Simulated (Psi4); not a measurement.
P$_{2}$ (charge −1): single-point calculation

P$_{2}$ (diphosphorus), charge −1, multiplicity 2, computed with MP2/def2-TZVPPD, UHF (Psi4 1.11).

The geometry is that of the parent species in another charge or spin state.

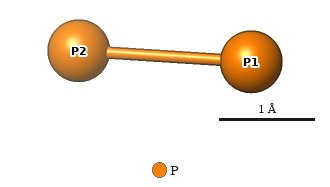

The structure as given in the input (ball-and-stick view, seen at a tilt; atoms are numbered from 1 in the order of the input). Bond lengths as drawn: P–P 1.89 Å.

## Input file (job.py)
```python
import psi4

psi4.set_memory('1600 MB')
psi4.set_num_threads(1)
psi4.set_output_file('run.log', False)

m = psi4.geometry("""
-1 2
P      0.00000000     0.00000000     0.00000000
P      0.00000000     0.00000000     3.57800744
units au
symmetry c1
""")

options = {'basis': 'def2-TZVPPD', 'reference': 'uhf', 'puream': True, 'e_convergence': 1e-09, 'd_convergence': 1e-08, 'scf_type': 'pk', 'num_frozen_docc': 10, 'mp2_type': 'conv', 'maxiter': 100}
psi4.set_options(options)

energy_value, wavefunction = psi4.energy('mp2', return_wfn=True)
print(f'total energy {energy_value:.8f} hartree = {energy_value * 27.211386:.5f} eV')
```

Launched with:
```bash
python job.py
```

## Log
```
ianni,

    h
    h
    h

    -----------------------------------------------------------------------

    Memory:     1.5 GiB
    Threads:    1
                ecpint, einsums, f̶o̶r̶t̶e̶, gauxc, gcp, g̶d̶m̶a̶, geometric, g̶p̶u̶_̶d̶f̶c̶c̶,
                i̶n̶t̶e̶g̶r̶a̶t̶o̶r̶x̶x̶, i̶p̶i̶, libefp, m̶d̶i̶, m̶p̶2̶d̶, m̶r̶c̶c̶, ooo,
                o̶p̶e̶n̶f̶e̶r̶m̶i̶o̶n̶p̶s̶i̶4̶, pcmsolver, p̶s̶i̶4̶f̶o̶c̶k̶c̶i̶, p̶s̶i̶x̶a̶s̶,
                p̶y̶e̶i̶n̶s̶u̶m̶s̶, r̶e̶s̶p̶, s̶i̶m̶i̶n̶t̶, s̶n̶s̶m̶p̶2̶,
                v̶2̶r̶d̶m̶_̶c̶a̶s̶s̶c̶f̶

   => Loading Basis Set <=

    Name: DEF2-TZVPPD
    Role: ORBITAL
    Keyword: BASIS

         ---------------------------------------------------------
                                   SCF
                              UHF Reference
                        1 Threads,   1525 MiB Core
         ---------------------------------------------------------

  ==> Geometry <==

    Molecular point group: c1
    Full point group: D_inf_h

    Geometry (in Bohr), charge = -1, multiplicity = 2:

       Center              X                  Y                   Z               Mass
    ------------   -----------------  -----------------  -----------------  -----------------
         P            0.000000000000     0.000000000000    -1.789003720000    30.973761998420
         P            0.000000000000     0.000000000000     1.789003720000    30.973761998420

  Running in c1 symmetry.

  Rotational constants: A = ************  B =      0.30363  C =      0.30363 [cm^-1]
  Rotational constants: A = ************  B =   9102.66362  C =   9102.66362 [MHz]
  Nuclear repulsion =   62.884162141373302

  Charge       = -1
  Multiplicity = 2
  Electrons    = 31
  Nalpha       = 16
  Nbeta        = 15

  ==> Algorithm <==

  SCF Algorithm Type is PK.
  DIIS enabled.
  MOM disabled.
  Fractional occupation disabled.
  Guess Type is SAD.
  Energy threshold   = 1.00e-09
  Density threshold  = 1.00e-08
  Integral threshold = 1.00e-12

  ==> Primary Basis <==

  Basis Set: DEF2-TZVPPD
    Blend: DEF2-TZVPPD
    Number of shells: 32
    Number of basis functions: 96
    Number of Cartesian functions: 110
    Spherical Harmonics?: true
    Max angular momentum: 3

  ==> Integral Setup <==

  Using in-core PK algorithm.
   Calculation information:
      Number of atoms:                   2
      Number of AO shells:              32
      Number of primitives:             58
      Number of atomic orbitals:       110
      Number of basis functions:        96

      Integral cutoff                 1.00e-12
      Number of threads:                 1

  Performing in-core PK
  Using 21682992 doubles for integral storage.
  We computed 133562 shell quartets total.
  Whereas there are 139656 unique shell quartets.

  ==> DiskJK: Disk-Based J/K Matrices <==

    J tasked:                  Yes
    K tasked:                  Yes
    wK tasked:                  No
    Memory [MiB]:             1144
    Schwarz Cutoff:          1E-12

  Minimum eigenvalue in the overlap matrix is 4.5879459838E-04.
  Reciprocal condition number of the overlap matrix is 9.4018559271E-05.
    Using symmetric orthogonalization.

  ==> Pre-Iterations <==

  SCF Guess: Superposition of Atomic Densities via on-the-fly atomic UHF (no occupation information).

   -------------------------
    Irrep   Nso     Nmo
   -------------------------
     A         96      96
   -------------------------
    Total      96      96
   -------------------------

  ==> Iterations <==

                        Total Energy        Delta E     RMS |[F,P]|

   @UHF iter SAD:  -680.84913253974571   -6.80849e+02   0.00000e+00
   @UHF iter   1:  -681.43130322373008   -5.82171e-01   3.48250e-03 ADIIS/DIIS
   @UHF iter   2:  -681.47764656841161   -4.63433e-02   1.37796e-03 ADIIS/DIIS
   @UHF iter   3:  -681.48454750461235   -6.90094e-03   2.59318e-04 ADIIS/DIIS
   @UHF iter   4:  -681.48533563061835   -7.88126e-04   1.04910e-04 ADIIS/DIIS
   @UHF iter   5:  -681.48554591766947   -2.10287e-04   3.26909e-05 DIIS
   @UHF iter   6:  -681.48556871492679   -2.27973e-05   9.90061e-06 DIIS
   @UHF iter   7:  -681.48557070062589   -1.98570e-06   2.61122e-06 DIIS
   @UHF iter   8:  -681.48557083961703   -1.38991e-07   6.64252e-07 DIIS
   @UHF iter   9:  -681.48557085013988   -1.05229e-08   1.91049e-07 DIIS
   @UHF iter  10:  -681.48557085105040   -9.10518e-10   5.73761e-08 DIIS
   @UHF iter  11:  -681.48557085113293   -8.25366e-11   1.34143e-08 DIIS
   @UHF iter  12:  -681.48557085113714   -4.20641e-12   2.68848e-09 DIIS
  Energy and wave function converged.

  ==> Post-Iterations <==

   @Spin Contamination Metric:   3.279742083E-02
   @S^2 Expected:                7.500000000E-01
   @S^2 Observed:                7.827974208E-01
   @S   Expected:                5.000000000E-01
   @S   Observed:                5.000000000E-01

    Orbital Energies [Eh]
    ---------------------

    Alpha Occupied:

       1A    -79.708481     2A    -79.708471     3A     -7.255572
       4A     -7.254921     5A     -5.153387     6A     -5.153185
       7A     -5.148231     8A     -5.146950     9A     -5.146694
      10A     -5.145842    11A     -0.666077    12A     -0.396908
      13A     -0.190302    14A     -0.177444    15A     -0.138686
      16A     -0.031015

    Alpha Virtual:

      17A      0.230194    18A      0.238386    19A      0.281113
      20A      0.345654    21A      0.357740    22A      0.358302
      23A      0.392324    24A      0.396137    25A      0.402735
      26A      0.405699    27A      0.410286    28A      0.434777
      29A      0.435078    30A      0.491020    31A      0.553511
      32A      0.553906    33A      0.652199    34A      0.718227
      35A      0.722000    36A      0.737534    37A      0.737645
      38A      0.741729    39A      0.769282    40A      0.777401
      41A      0.823486    42A      0.858915    43A      0.859360
      44A      1.002963    45A      1.011340    46A      1.020727
      47A      1.124035    48A      1.307580    49A      1.639320
      50A      1.670481    51A      1.670693    52A      1.688710
      53A      1.695679    54A      1.749129    55A      1.749131
      56A      1.808857    57A      1.808876    58A      1.828166
      59A      1.831022    60A      1.845420    61A      1.845472
      62A      1.883606    63A      1.883608    64A      1.945982
      65A      1.947676    66A      1.949258    67A      1.998365
      68A      2.074276    69A      2.077924    70A      2.141966
      71A      2.143052    72A      2.175251    73A      2.175337
      74A      2.285091    75A      2.690347    76A      2.696788
      77A      2.741792    78A      2.908691    79A      6.359139
      80A      6.425841    81A      6.431841    82A      6.432030
      83A      6.432625    84A      6.464196    85A      6.464236
      86A      6.534051    87A      6.540439    88A      6.880906
      89A      8.070470    90A      8.071265    91A      8.263870
      92A      8.265164    93A      8.338896    94A      8.596724
      95A     14.059858    96A     15.664594

    Beta Occupied:

       1A    -79.704704     2A    -79.704695     3A     -7.251675
       4A     -7.250984     5A     -5.146564     6A     -5.144957
       7A     -5.144699     8A     -5.144141     9A     -5.136640
      10A     -5.136381    11A     -0.646590    12A     -0.339534
      13A     -0.158226    14A     -0.135417    15A     -0.111254

    Beta Virtual:

      16A      0.237878    17A      0.241583    18A      0.265386
      19A      0.282576    20A      0.348168    21A      0.363343
      22A      0.364518    23A      0.403675    24A      0.411251
      25A      0.413676    26A      0.415384    27A      0.429683
      28A      0.446583    29A      0.447192    30A      0.502455
      31A      0.554214    32A      0.567826    33A      0.655153
      34A      0.723559    35A      0.743444    36A      0.755744
      37A      0.756190    38A      0.767029    39A      0.780337
      40A      0.799643    41A      0.832385    42A      0.892979
      43A      0.893376    44A      1.013153    45A      1.030506
      46A      1.034291    47A      1.135326    48A      1.313708
      49A      1.643882    50A      1.682521    51A      1.683836
      52A      1.689485    53A      1.704661    54A      1.767613
      55A      1.767716    56A      1.821899    57A      1.822507
      58A      1.829210    59A      1.847880    60A      1.858019
      61A      1.858479    62A      1.905482    63A      1.905497
      64A      1.952639    65A      1.953829    66A      1.977439
      67A      2.000952    68A      2.074788    69A      2.093228
      70A      2.145266    71A      2.167121    72A      2.188769
      73A      2.189109    74A      2.292671    75A      2.691334
      76A      2.712046    77A      2.744184    78A      2.912863
      79A      6.360245    80A      6.426035    81A      6.435628
      82A      6.435795    83A      6.436104    84A      6.468171
      85A      6.468238    86A      6.534495    87A      6.544583
      88A      6.883421    89A      8.072336    90A      8.086852
      91A      8.265712    92A      8.280236    93A      8.340909
      94A      8.598328    95A     14.065237    96A     15.669540

    Final Occupation by Irrep:
              A
    DOCC [    15 ]
    SOCC [     1 ]
    NA   [    16 ]
    NB   [    15 ]

  @UHF Final Energy:  -681.48557085113714

   => Energetics <=

    Nuclear Repulsion Energy =             62.8841621413733023
    One-Electron Energy =               -1076.1608404957901257
    Two-Electron Energy =                 331.7911075032796475
    Total Energy =                       -681.4855708511372541

  UHF NO Occupations:
  HONO-2 :   14  A 1.9970663
  HONO-1 :   15  A 1.9894279
  HONO-0 :   16  A 1.0000000
  LUNO+0 :   17  A 0.0105721
  LUNO+1 :   18  A 0.0029337
  LUNO+2 :   19  A 0.0027665
  LUNO+3 :   20  A 0.0000974

Computation Completed

Properties will be evaluated at   0.000000,   0.000000,   0.000000 [a0]

Properties computed using the SCF density matrix

 Multipole Moments:

 ------------------------------------------------------------------------------------
     Multipole            Electronic (a.u.)      Nuclear  (a.u.)        Total (a.u.)
 ------------------------------------------------------------------------------------

 L = 1.  Multiply by 2.5417464519 to convert [e a0] to [Debye]
 Dipole X            :          0.0000000            0.0000000            0.0000000
 Dipole Y            :          0.0000000            0.0000000            0.0000000
 Dipole Z            :          0.0000000            0.0000000            0.0000000
 Magnitude           :                                                    0.0000000

 ------------------------------------------------------------------------------------

	total time  =          2 seconds =       0.03 minutes
 MINTS: Wrapper to libmints.

   Calculation information:
      Number of threads:                 1
      Number of atoms:                   2
      Number of AO shells:              32
      Number of SO shells:              32
      Number of primitives:             58
      Number of atomic orbitals:       110
      Number of basis functions:        96

      Number of irreps:                  1
      Integral cutoff                 1.00e-12
      Number of functions per irrep: [  96 ]

 OEINTS: Overlap, kinetic, potential, dipole, and quadrupole integrals
         stored in file 35.

      Computing two-electron integrals...done
      Computed 2147408 non-zero two-electron integrals.
        Stored in file 33.

  Module OCC Options:
  ----------------------------------------------------------------------------
  ACTIVE                        => (empty)
  BASIS_RELATIVISTIC            => (empty)
  BENCH                         => (empty)
  CACHELEVEL                    => (empty)
  CCL_ENERGY                    => (empty)
  CC_MAXITER                    => (empty)
  CC_TYPE                       => (empty)
  CEPA_OS_SCALE                 => (empty)
  CEPA_SOS_SCALE                => (empty)
  CEPA_SS_SCALE                 => (empty)
  CEPA_TYPE                     => (empty)
  CI_TYPE                       => (empty)
  CUBEPROP_BASIS_FUNCTIONS      => (empty)
  CUBEPROP_FILEPATH             => (empty)
  CUBEPROP_ISOCONTOUR_THRESHOLD => (empty)
  CUBEPROP_ORBITALS             => (empty)
  CUBEPROP_TASKS                => (empty)
  CUBIC_BASIS_TOLERANCE         => (empty)
  CUBIC_BLOCK_MAX_POINTS        => (empty)
  CUBIC_GRID_OVERAGE            => (empty)
  CUBIC_GRID_SPACING            => (empty)
  CUTOFF                        => (empty)
  DDX                           => (empty)
  DEBUG                         => (empty)
  DERTYPE                       => (empty)
  DF_BASIS_CC                   => (empty)
  DIE_IF_NOT_CONVERGED          => (empty)
  DIIS_MAX_VECS                 => (empty)
  DIIS_MIN_VECS                 => (empty)
  DKH_ORDER                     => (empty)
  DOCC                          => (empty)
  DO_DIIS                       => (empty)
  DO_LEVEL_SHIFT                => (empty)
  DO_SCS                        => (empty)
  DO_SOS                        => (empty)
  E3_SCALE                      => (empty)
  EA_POLES                      => (empty)
  EKT_EA                        => (empty)
  EKT_IP                        => (empty)
  EP_EA_POLES                   => (empty)
  EP_IP_POLES                   => (empty)
  EP_MAXITER                    => (empty)
  EXTERNAL_POTENTIAL_SYMMETRY   => (empty)
  E_CONVERGENCE                 => 1e-09           !
  FREEZE_CORE                   => (empty)
  FREEZE_CORE_POLICY            => (empty)
  FROZEN_DOCC                   => (empty)
  FROZEN_UOCC                   => (empty)
  INTEGRAL_PACKAGE              => (empty)
  IP_POLES                      => (empty)
  LEVEL_SHIFT                   => (empty)
  LITERAL_CFOUR                 => (empty)
  LS_THC_BASIS_TOLERANCE        => (empty)
  LS_THC_DF                     => (empty)
  LS_THC_PRUNING_SCHEME         => (empty)
  LS_THC_RADIAL_POINTS          => (empty)
  LS_THC_SPHERICAL_POINTS       => (empty)
  LS_THC_S_EPSILON              => (empty)
  LS_THC_WEIGHTS_TOLERANCE      => (empty)
  MAT_NUM_COLUMN_PRINT          => (empty)
  MAX_MOGRAD_CONVERGENCE        => (empty)
  MAX_RADIAL_MOMENT             => (empty)
  MBIS_D_CONVERGENCE            => (empty)
  MBIS_MAXITER                  => (empty)
  MBIS_PRUNING_SCHEME           => (empty)
  MBIS_RADIAL_POINTS            => (empty)
  MBIS_SPHERICAL_POINTS         => (empty)
  MOGRAD_DAMPING                => (empty)
  MOLDEN_WITH_VIRTUAL           => (empty)
  MO_MAXITER                    => (empty)
  MO_READ                       => (empty)
  MO_STEP_MAX                   => (empty)
  MO_WRITE                      => (empty)
  MP2_OS_SCALE                  => (empty)
  MP2_SOS_SCALE                 => (empty)
  MP2_SOS_SCALE2                => (empty)
  MP2_SS_SCALE                  => (empty)
  MP2_TYPE                      => CONV            !
  MP_TYPE                       => (empty)
  NAT_ORBS                      => (empty)
  NUM_FROZEN_DOCC               => 10              !
  NUM_FROZEN_UOCC               => (empty)
  NUM_GPUS                      => (empty)
  OCC_ORBS_PRINT                => (empty)
  OEPROP                        => (empty)
  OPT_METHOD                    => (empty)
  ORBITAL_OPTIMIZER_PACKAGE     => (empty)
  ORB_OPT                       => FALSE           !
  ORB_RESP_SOLVER               => (empty)
  ORTH_TYPE                     => (empty)
  OS_SCALE                      => (empty)
  PARENT_SYMMETRY               => (empty)
  PCG_BETA_TYPE                 => (empty)
  PCG_CONVERGENCE               => (empty)
  PCG_MAXITER                   => (empty)
  PCM                           => (empty)
  PE                            => (empty)
  PRINT                         => (empty)
  PRINT_NOONS                   => (empty)
  PROPERTIES                    => (empty)
  PROPERTIES_ORIGIN             => (empty)
  PUREAM                        => TRUE            !
  QC_MODULE                     => (empty)
  RAS1                          => (empty)
  RAS2                          => (empty)
  RAS3                          => (empty)
  RAS4                          => (empty)
  RELATIVISTIC                  => (empty)
  RELAXED                       => (empty)
  REMP_A                        => (empty)
  RESTRICTED_DOCC               => (empty)
  RESTRICTED_UOCC               => (empty)
  RMS_MOGRAD_CONVERGENCE        => (empty)
  R_CONVERGENCE                 => (empty)
  SCF_TYPE                      => PK              !
  SCREENING                     => (empty)
  SCS_TYPE                      => (empty)
  SOCC                          => (empty)
  SOS_TYPE                      => (empty)
  SPIN_SCALE_TYPE               => NONE            !
  SS_SCALE                      => (empty)
  SYMMETRIZE                    => (empty)
  TPDM_ABCD_TYPE                => (empty)
  WFN                           => (empty)
  WFN_TYPE                      => OMP2            !
  WRITER_FILE_LABEL             => (empty)
  ZORA_BASIS_TOLERANCE          => (empty)
  ZORA_NR_DEBUG                 => (empty)
  ZORA_PRUNING_SCHEME           => (empty)
  ZORA_RADIAL_POINTS            => (empty)
  ZORA_SPHERICAL_POINTS         => (empty)

 ==============================================================================
 ==============================================================================
 ==============================================================================

                             MP2

 ==============================================================================
 ==============================================================================
 ==============================================================================

	MO spaces per irreps...

	IRREP   FC   AOCC  BOCC  AVIR    BVIR  FV
	==========================================
	   A    10     6     5    80     81     0
	==========================================

	Computing MP2 energy using SCF MOs (Canonical MP2)...
	==============================================================================
	Nuclear Repulsion Energy (a.u.)    :    62.88416214137330
	SCF Energy (a.u.)                  :  -681.48557085113714
	REF Energy (a.u.)                  :  -681.48557085113714
	Alpha-Alpha Contribution (a.u.)    :    -0.03726904906489
	Alpha-Beta Contribution (a.u.)     :    -0.21018727706102
	Beta-Beta Contribution (a.u.)      :    -0.03281101603231
	Scaled_SS Correlation Energy (a.u.):    -0.02336002169907
	Scaled_OS Correlation Energy (a.u.):    -0.25222473247322
	SCS-MP2 Total Energy (a.u.)        :  -681.76115560530945
	SOS-MP2 Total Energy (a.u.)        :  -681.73779558361036
	SCSN-MP2 Total Energy (a.u.)       :  -681.60891176570817
	SCS-MP2-VDW Total Energy (a.u.)    :  -681.78965059832387
	SOS-PI-MP2 Total Energy (a.u.)     :  -681.77983303902261
	MP2 Correlation Energy (a.u.)      :    -0.28026734215822
	MP2 Total Energy (a.u.)            :  -681.76583819329539
	==============================================================================

	total time  =          1 seconds =       0.02 minutes
```

## Standard output
```
total energy -681.76583819 hartree = -18551.79338 eV
```

## Key numbers

```json
{"quantity": "outcome", "value": "converged"}
{"quantity": "total energy", "value": "−681.765838 hartree"}
{"quantity": "SCF energy", "value": "−681.485571 hartree"}
{"quantity": "MP2 energy", "value": "−681.765838 hartree"}
{"quantity": "correlation energy", "value": "−0.280267 hartree"}
{"quantity": "basis functions", "value": "96"}
{"quantity": "⟨S²⟩", "value": "0.783"}
{"quantity": "hardware", "value": "1 thread of AMD EPYC (Zen 5), 32 GiB of memory available, shared host"}
{"quantity": "wall time", "value": "4.8 s"}
{"quantity": "peak memory", "value": "0.53 GiB"}
```
